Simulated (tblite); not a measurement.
```xyz
17
charge 0, multiplicity 1
C     0.1662    1.1198    1.0061
N    -0.1295    0.0736    0.0406
C    -0.7846    0.6245   -1.1349
C    -0.9577   -0.9559    0.6458
Al    1.6253   -0.8442   -0.5280
F     2.4321    0.4720   -1.1371
H    -0.7474    1.5851    1.3907
H     0.7308    0.6885    1.8333
H     0.7871    1.8783    0.5309
H    -0.1426    1.3839   -1.5797
H    -1.7550    1.0677   -0.8883
H    -0.9243   -0.1721   -1.8657
H    -0.4302   -1.3789    1.4993
H    -1.9249   -0.5605    0.9723
H    -1.1165   -1.7526   -0.0791
H     1.0601   -1.8480   -1.5660
H     2.1041   -1.3692    0.8498
```

Describe the molecule in this file.

The molecule is C3H11AlFN. As SMILES it reads `C[N+](C)(C)[AlH2-][F]`. Coordination: 3 C tetrahedral; 1 N tetrahedral; 1 Al tetrahedral.

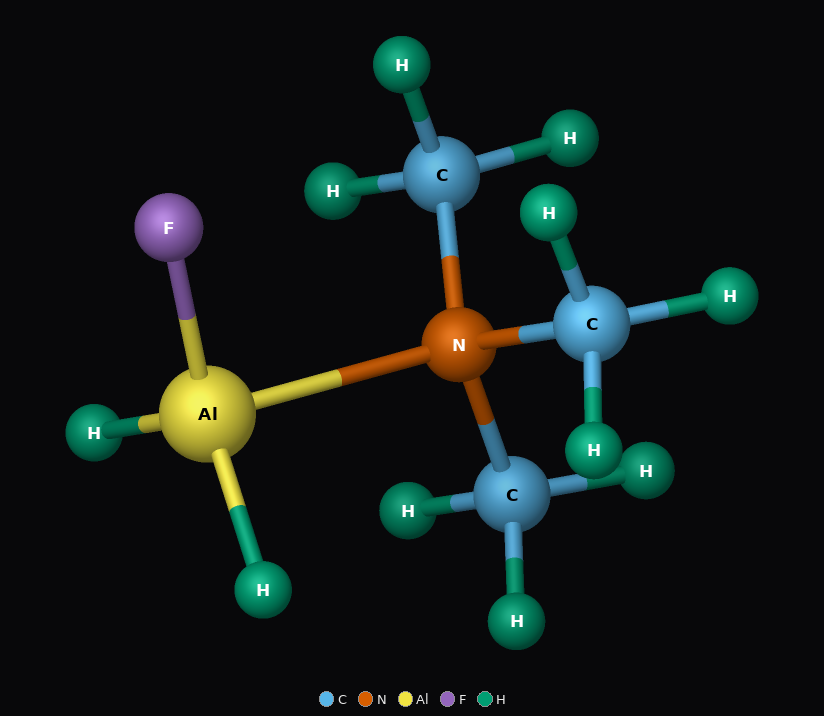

Figure made from data computed with tblite.
